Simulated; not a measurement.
Below: the electronic bands of Al wire along [110], 19 atoms a period.

Method: DFT PBE, plane waves, PAW; bands of a perfect wire; PAW set soft_1. Run with cutoff 420 eV, 1×1×30 k-mesh, Fermi-Dirac occupations, smearing width 0.05 eV, PAW set soft 1. The program's warnings: xc potential rough in thin density.

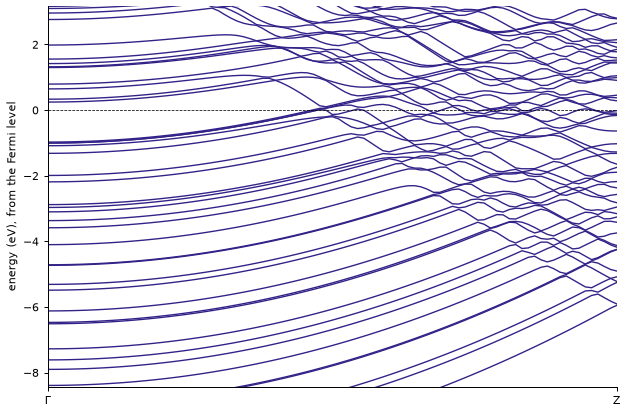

Electronic bands along the path.

**Question.** What does this show?

Of the bands kept, 4 cross the Fermi level on this path. The cell holds 57 valence electrons, an odd number, so without spin polarisation at least one band is left partly filled and the system must be a metal.

The run (SCF, bands and DOS, PBE, Al, 19 atoms, k-mesh 1×1×30, cutoff 420 eV) took 41 s on 4 threads of Arm Neoverse V2, shared host.

[Hosts, paths, dates, database ids (printed as entryN), source tags and the programs' standing remarks are cut or masked in the printed files.]
